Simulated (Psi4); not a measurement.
# Single-point calculation, with input and output: GeH₄O₂

The run: single-point calculation of GeH₄O₂. Method and program: MP3/cc-pVDZ, RHF (Psi4 1.11).

A bond length was changed on purpose from its optimised value.

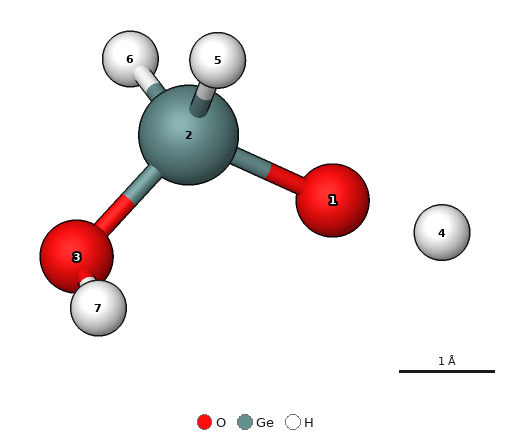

**Figure 1.** The input geometry (ball-and-stick view, seen at a tilt; atoms are numbered from 1 in the order of the input). Sticks mark near contacts. Bond lengths as drawn: Ge–H 1.52 to 1.54 Å, Ge–O 1.77 to 1.78 Å and H–O 0.96 Å.

Input file (geh4o2.py)
```python
import psi4

psi4.set_memory('2200 MB')
psi4.set_num_threads(1)
psi4.set_output_file('psi4.out', False)

with open('geh4o2.xyz') as f:
    atoms = ''.join(f.readlines()[2:])
mol = psi4.geometry('0 1\n' + atoms + 'symmetry c1')

options = {'basis': 'cc-pVDZ', 'reference': 'rhf', 'puream': True, 'e_convergence': 1e-09, 'd_convergence': 1e-08, 'scf_type': 'pk', 'num_frozen_docc': 11, 'mp_type': 'conv'}
psi4.set_options(options)

E, wfn = psi4.energy('mp3', molecule=mol, return_wfn=True)
print(f'total energy {E:.8f} hartree = {E * 27.211386:.5f} eV')
```

File geh4o2.xyz
```
7
GeH4O2
O     -1.376424    -0.413840     0.584632
Ge     0.138376     0.379160     1.063832
O      1.462276    -0.796740     1.159132
H     -1.634900    -0.418700    -1.122100
H      0.478276     1.462660     0.019432
H     -0.057624     0.865260     2.495832
H      1.740476    -1.133040     0.304732
```

Run on 1 thread of Intel Xeon (Granite Rapids), 32 GiB of memory available, shared host.

Launched with:
```bash
python geh4o2.py
```

Log
```
Psi4 1.11 release

   => Loading Basis Set <=

    Name: CC-PVDZ
    Role: ORBITAL
    Keyword: BASIS

         ---------------------------------------------------------
                                   SCF
                              RHF Reference
                        1 Threads,   2098 MiB Core
         ---------------------------------------------------------

  ==> Geometry <==

    Molecular point group: c1
    Full point group: C1

    Geometry (in Angstrom), charge = 0, multiplicity = 1:

       Center              X                  Y                   Z               Mass
    ------------   -----------------  -----------------  -----------------  -----------------
         O           -1.486776951213    -0.499767646053    -0.399904850226    15.994914619570
         GE           0.028023048787     0.293232353947     0.079295149774    73.921177761000
         O            1.351923048787    -0.882667646053     0.174595149774    15.994914619570
         H           -1.745252951213    -0.504627646053    -2.106636850226     1.007825032230
         H            0.367923048787     1.376732353947    -0.965104850226     1.007825032230
         H           -0.167976951213     0.779332353947     1.511295149774     1.007825032230
         H            1.630123048787    -1.218967646053    -0.679804850226     1.007825032230

  Running in c1 symmetry.

  Rotational constants: A =      0.49297  B =      0.20719  C =      0.16347 [cm^-1]
  Rotational constants: A =  14778.81815  B =   6211.53345  C =   4900.75887 [MHz]
  Nuclear repulsion =  216.014853687931975

  Charge       = 0
  Multiplicity = 1
  Electrons    = 52
  Nalpha       = 26
  Nbeta        = 26

  ==> Algorithm <==

  SCF Algorithm Type is PK.
  DIIS enabled.
  MOM disabled.
  Fractional occupation disabled.
  Guess Type is SAD.
  Energy threshold   = 1.00e-09
  Density threshold  = 1.00e-08
  Integral threshold = 1.00e-12

  ==> Primary Basis <==

  Basis Set: CC-PVDZ
    Blend: CC-PVDZ
    Number of shells: 35
    Number of basis functions: 75
    Number of Cartesian functions: 79
    Spherical Harmonics?: true
    Max angular momentum: 2

  ==> Integral Setup <==

  Using in-core PK algorithm.
   Calculation information:
      Number of atoms:                   7
      Number of AO shells:              35
      Number of primitives:            154
      Number of atomic orbitals:        79
      Number of basis functions:        75

      Integral cutoff                 1.00e-12
      Number of threads:                 1

  Performing in-core PK
  Using 8125350 doubles for integral storage.
  We computed 195687 shell quartets total.
  Whereas there are 198765 unique shell quartets.

  ==> DiskJK: Disk-Based J/K Matrices <==

    J tasked:                  Yes
    K tasked:                  Yes
    wK tasked:                  No
    Memory [MiB]:             1573
    Schwarz Cutoff:          1E-12

  Minimum eigenvalue in the overlap matrix is 2.1840891937E-02.
  Reciprocal condition number of the overlap matrix is 5.7863592783E-03.
    Using symmetric orthogonalization.

  ==> Pre-Iterations <==

  SCF Guess: Superposition of Atomic Densities via on-the-fly atomic UHF (no occupation information).

   -------------------------
    Irrep   Nso     Nmo
   -------------------------
     A         75      75
   -------------------------
    Total      75      75
   -------------------------

  ==> Iterations <==

                        Total Energy        Delta E     RMS |[F,P]|

   @RHF iter SAD: -2222.24733034985547   -2.22225e+03   0.00000e+00
   @RHF iter   1: -2226.61916850933630   -4.37184e+00   1.48534e-02 ADIIS/DIIS
   @RHF iter   2: -2227.15706373525882   -5.37895e-01   6.66995e-03 ADIIS/DIIS
   @RHF iter   3: -2227.24073649825823   -8.36728e-02   2.37139e-03 ADIIS/DIIS
   @RHF iter   4: -2227.25514337103596   -1.44069e-02   7.22989e-04 ADIIS/DIIS
   @RHF iter   5: -2227.25705938331703   -1.91601e-03   1.79117e-04 ADIIS/DIIS
   @RHF iter   6: -2227.25730126444978   -2.41881e-04   8.91298e-05 DIIS
   @RHF iter   7: -2227.25735579018328   -5.45257e-05   3.19115e-05 DIIS
   @RHF iter   8: -2227.25736774455845   -1.19544e-05   1.14370e-05 DIIS
   @RHF iter   9: -2227.25737024470891   -2.50015e-06   5.24392e-06 DIIS
   @RHF iter  10: -2227.25737094222541   -6.97516e-07   1.39825e-06 DIIS
   @RHF iter  11: -2227.25737098205582   -3.98304e-08   2.83373e-07 DIIS
   @RHF iter  12: -2227.25737098301988   -9.64064e-10   7.43007e-08 DIIS
   @RHF iter  13: -2227.25737098309082   -7.09406e-11   3.17480e-08 DIIS
   @RHF iter  14: -2227.25737098310765   -1.68257e-11   1.91148e-08 DIIS
   @RHF iter  15: -2227.25737098311902   -1.13687e-11   8.76198e-09 DIIS
  Energy and wave function converged.

  ==> Post-Iterations <==

    Orbital Energies [Eh]
    ---------------------

    Doubly Occupied:

       1A   -405.317906     2A    -52.217878     3A    -46.307064
       4A    -46.306963     5A    -46.306750     6A    -20.599494
       7A    -20.551573     8A     -7.241310     9A     -5.217478
      10A     -5.216764    11A     -5.215546    12A     -1.692301
      13A     -1.689284    14A     -1.683739    15A     -1.680951
      16A     -1.680682    17A     -1.313884    18A     -1.246202
      19A     -0.738748    20A     -0.634704    21A     -0.547354
      22A     -0.542688    23A     -0.506737    24A     -0.479311
      25A     -0.476123    26A     -0.434205

    Virtual:

      27A      0.007087    28A      0.163124    29A      0.188866
      30A      0.202855    31A      0.250671    32A      0.259990
      33A      0.399322    34A      0.433352    35A      0.518522
      36A      0.535775    37A      0.565854    38A      0.611268
      39A      0.645691    40A      0.656384    41A      0.666620
      42A      0.878829    43A      0.919971    44A      1.026752
      45A      1.061505    46A      1.253542    47A      1.271485
      48A      1.300298    49A      1.319093    50A      1.368430
      51A      1.381361    52A      1.515010    53A      1.541920
      54A      1.563804    55A      1.613995    56A      1.639203
      57A      1.650373    58A      1.761883    59A      1.841655
      60A      1.911647    61A      2.079664    62A      2.130598
      63A      2.198903    64A      2.251753    65A      2.468940
      66A      2.966320    67A      2.983340    68A      3.029128
      69A      3.103753    70A      3.138305    71A      3.201826
      72A      3.287492    73A      3.321650    74A      3.390683
      75A      4.061356

    Final Occupation by Irrep:
              A
    DOCC [    26 ]
    NA   [    26 ]
    NB   [    26 ]

  @RHF Final Energy: -2227.25737098311902

   => Energetics <=

    Nuclear Repulsion Energy =            216.0148536879319749
    One-Electron Energy =               -3534.8531691754378699
    Two-Electron Energy =                1091.5809445043869346
    Total Energy =                      -2227.2573709831190172

Computation Completed

Properties will be evaluated at   0.000000,   0.000000,   0.000000 [a0]

Properties computed using the SCF density matrix

 Multipole Moments:

 ------------------------------------------------------------------------------------
     Multipole            Electronic (a.u.)      Nuclear  (a.u.)        Total (a.u.)
 ------------------------------------------------------------------------------------

 L = 1.  Multiply by 2.5417464519 to convert [e a0] to [Debye]
 Dipole X            :          0.3235404           -0.1838278            0.1397126
 Dipole Y            :          2.8058577           -2.3500211            0.4558366
 Dipole Z            :          1.7141181           -2.8445749           -1.1304568
 Magnitude           :                                                    1.2268819

 ------------------------------------------------------------------------------------

	total time  =          5 seconds =       0.08 minutes
 MINTS: Wrapper to libmints.

   Calculation information:
      Number of threads:                 1
      Number of atoms:                   7
      Number of AO shells:              35
      Number of SO shells:              35
      Number of primitives:            154
      Number of atomic orbitals:        79
      Number of basis functions:        75

      Number of irreps:                  1
      Integral cutoff                 1.00e-12
      Number of functions per irrep: [  75 ]

 OEINTS: Overlap, kinetic, potential, dipole, and quadrupole integrals
         stored in file 35.

      Computing two-electron integrals...done
      Computed 3876008 non-zero two-electron integrals.
        Stored in file 33.

  Module OCC Options:
  ----------------------------------------------------------------------------
  ACTIVE                        => (empty)
  BASIS_RELATIVISTIC            => (empty)
  BENCH                         => (empty)
  CACHELEVEL                    => (empty)
  CCL_ENERGY                    => (empty)
  CC_MAXITER                    => (empty)
  CC_TYPE                       => (empty)
  CEPA_OS_SCALE                 => (empty)
  CEPA_SOS_SCALE                => (empty)
  CEPA_SS_SCALE                 => (empty)
  CEPA_TYPE                     => (empty)
  CI_TYPE                       => (empty)
  CUBEPROP_BASIS_FUNCTIONS      => (empty)
  CUBEPROP_FILEPATH             => (empty)
  CUBEPROP_ISOCONTOUR_THRESHOLD => (empty)
  CUBEPROP_ORBITALS             => (empty)
  CUBEPROP_TASKS                => (empty)
  CUBIC_BASIS_TOLERANCE         => (empty)
  CUBIC_BLOCK_MAX_POINTS        => (empty)
  CUBIC_GRID_OVERAGE            => (empty)
  CUBIC_GRID_SPACING            => (empty)
  CUTOFF                        => (empty)
  DDX                           => (empty)
  DEBUG                         => (empty)
  DERTYPE                       => (empty)
  DF_BASIS_CC                   => (empty)
  DIE_IF_NOT_CONVERGED          => (empty)
  DIIS_MAX_VECS                 => (empty)
  DIIS_MIN_VECS                 => (empty)
  DKH_ORDER                     => (empty)
  DOCC                          => (empty)
  DO_DIIS                       => (empty)
  DO_LEVEL_SHIFT                => (empty)
  DO_SCS                        => (empty)
  DO_SOS                        => (empty)
  E3_SCALE                      => (empty)
  EA_POLES                      => (empty)
  EKT_EA                        => (empty)
  EKT_IP                        => (empty)
  EP_EA_POLES                   => (empty)
  EP_IP_POLES                   => (empty)
  EP_MAXITER                    => (empty)
  EXTERNAL_POTENTIAL_SYMMETRY   => (empty)
  E_CONVERGENCE                 => 1e-09           !
  FREEZE_CORE                   => (empty)
  FREEZE_CORE_POLICY            => (empty)
  FROZEN_DOCC                   => (empty)
  FROZEN_UOCC                   => (empty)
  INTEGRAL_PACKAGE              => (empty)
  IP_POLES                      => (empty)
  LEVEL_SHIFT                   => (empty)
  LITERAL_CFOUR                 => (empty)
  LS_THC_BASIS_TOLERANCE        => (empty)
  LS_THC_DF                     => (empty)
  LS_THC_PRUNING_SCHEME         => (empty)
  LS_THC_RADIAL_POINTS          => (empty)
  LS_THC_SPHERICAL_POINTS       => (empty)
  LS_THC_S_EPSILON              => (empty)
  LS_THC_WEIGHTS_TOLERANCE      => (empty)
  MAT_NUM_COLUMN_PRINT          => (empty)
  MAX_MOGRAD_CONVERGENCE        => (empty)
  MAX_RADIAL_MOMENT             => (empty)
  MBIS_D_CONVERGENCE            => (empty)
  MBIS_MAXITER                  => (empty)
  MBIS_PRUNING_SCHEME           => (empty)
  MBIS_RADIAL_POINTS            => (empty)
  MBIS_SPHERICAL_POINTS         => (empty)
  MOGRAD_DAMPING                => (empty)
  MOLDEN_WITH_VIRTUAL           => (empty)
  MO_MAXITER                    => (empty)
  MO_READ                       => (empty)
  MO_STEP_MAX                   => (empty)
  MO_WRITE                      => (empty)
  MP2_OS_SCALE                  => (empty)
  MP2_SOS_SCALE                 => (empty)
  MP2_SOS_SCALE2                => (empty)
  MP2_SS_SCALE                  => (empty)
  MP2_TYPE                      => (empty)
  MP_TYPE                       => CONV            !
  NAT_ORBS                      => (empty)
  NUM_FROZEN_DOCC               => 11              !
  NUM_FROZEN_UOCC               => (empty)
  NUM_GPUS                      => (empty)
  OCC_ORBS_PRINT                => (empty)
  OEPROP                        => (empty)
  OPT_METHOD                    => (empty)
  ORBITAL_OPTIMIZER_PACKAGE     => (empty)
  ORB_OPT                       => FALSE           !
  ORB_RESP_SOLVER               => (empty)
  ORTH_TYPE                     => (empty)
  OS_SCALE                      => (empty)
  PARENT_SYMMETRY               => (empty)
  PCG_BETA_TYPE                 => (empty)
  PCG_CONVERGENCE               => (empty)
  PCG_MAXITER                   => (empty)
  PCM                           => (empty)
  PE                            => (empty)
  PRINT                         => (empty)
  PRINT_NOONS                   => (empty)
  PROPERTIES                    => (empty)
  PROPERTIES_ORIGIN             => (empty)
  PUREAM                        => TRUE            !
  QC_MODULE                     => (empty)
  RAS1                          => (empty)
  RAS2                          => (empty)
  RAS3                          => (empty)
  RAS4                          => (empty)
  RELATIVISTIC                  => (empty)
  RELAXED                       => (empty)
  REMP_A                        => (empty)
  RESTRICTED_DOCC               => (empty)
  RESTRICTED_UOCC               => (empty)
  RMS_MOGRAD_CONVERGENCE        => (empty)
  R_CONVERGENCE                 => (empty)
  SCF_TYPE                      => PK              !
  SCREENING                     => (empty)
  SCS_TYPE                      => (empty)
  SOCC                          => (empty)
  SOS_TYPE                      => (empty)
  SPIN_SCALE_TYPE               => NONE            !
  SS_SCALE                      => (empty)
  SYMMETRIZE                    => (empty)
  TPDM_ABCD_TYPE                => (empty)
  WFN                           => (empty)
  WFN_TYPE                      => OMP3            !
  WRITER_FILE_LABEL             => (empty)
  ZORA_BASIS_TOLERANCE          => (empty)
  ZORA_NR_DEBUG                 => (empty)
  ZORA_PRUNING_SCHEME           => (empty)
  ZORA_RADIAL_POINTS            => (empty)
  ZORA_SPHERICAL_POINTS         => (empty)

 ==============================================================================
 ==============================================================================
 ==============================================================================

                             MP3

 ==============================================================================
 ==============================================================================
 ==============================================================================

	MO spaces per irreps...

	IRREP   FC    OCC   VIR  FV
	==============================
	   A    11    15    49    0
	==============================

	Computing MP2 energy using SCF MOs (Canonical MP2)...
	==============================================================================
	Nuclear Repulsion Energy (a.u.)    :   216.01485368793197
	SCF Energy (a.u.)                  : -2227.25737098311902
	REF Energy (a.u.)                  : -2227.25737098311902
	Alpha-Alpha Contribution (a.u.)    :    -0.06556081735991
	Alpha-Beta Contribution (a.u.)     :    -0.40012993164608
	Beta-Beta Contribution (a.u.)      :    -0.06556081735991
	Scaled_SS Correlation Energy (a.u.):    -0.04370721157327
	Scaled_OS Correlation Energy (a.u.):    -0.48015591797530
	SCS-MP2 Total Energy (a.u.)        : -2227.78123411266733
	SOS-MP2 Total Energy (a.u.)        : -2227.77753989425901
	SCSN-MP2 Total Energy (a.u.)       : -2227.48814506022563
	SCS-MP2-VDW Total Energy (a.u.)    : -2227.83509811298609
	SOS-PI-MP2 Total Energy (a.u.)     : -2227.81755288742352
	MP2 Correlation Energy (a.u.)      :    -0.53125156636590
	MP2 Total Energy (a.u.)            : -2227.78862254948490
	==============================================================================

	Computing MP3 energy using SCF MOs (Canonical MP3)...
	==============================================================================
	Nuclear Repulsion Energy (a.u.)    :   216.01485368793197
	SCF Energy (a.u.)                  : -2227.25737098311902
	REF Energy (a.u.)                  : -2227.25737098311902
	Alpha-Alpha Contribution (a.u.)    :    -0.05712740472695
	Alpha-Beta Contribution (a.u.)     :    -0.42553100462375
	Beta-Beta Contribution (a.u.)      :    -0.05712740472695
	MP2.5 Correlation Energy (a.u.)    :    -0.53551869022181
	MP2.5 Total Energy (a.u.)          : -2227.79288967334105
	SCS-MP3 Total Energy (a.u.)        : -2227.78336767459541
	3rd Order Energy (a.u.)            :    -0.00853424771185
	MP3 Correlation Energy (a.u.)      :    -0.53978581407766
	MP3 Total Energy (a.u.)            : -2227.79715679719675
	==============================================================================

	total time  =          1 seconds =       0.02 minutes
```

Standard output
```
total energy -2227.79715680 hartree = -60621.44836 eV
```

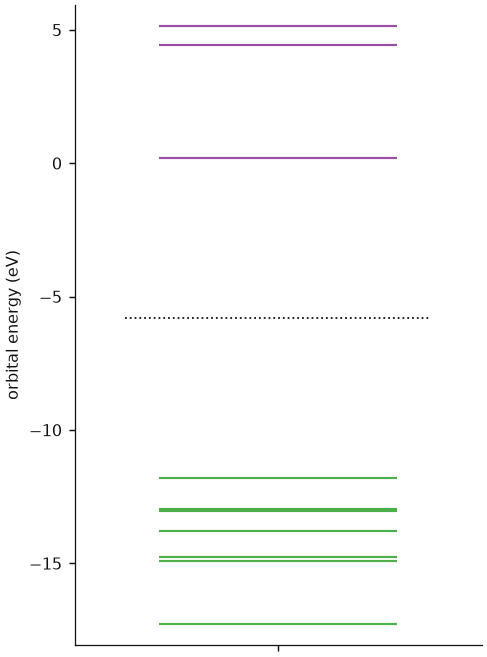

**Figure 2.** Orbital energies near the frontier (SCF reference); the dotted line parts filled from empty levels, and levels within 0.02 eV of each other stand side by side. Highest filled −11.82 eV, lowest empty 0.19 eV, 12.01 eV apart.

Results in brief

- outcome: converged
- total energy: −2227.797157 hartree
- SCF energy: −2227.257371 hartree
- MP2 energy: −2227.788623 hartree
- correlation energy: −0.539786 hartree
- basis functions: 75
- HOMO of the SCF reference: −11.82 eV
- LUMO of the SCF reference: 0.19 eV
- wall time: 11 s
- peak memory: 0.45 GiB
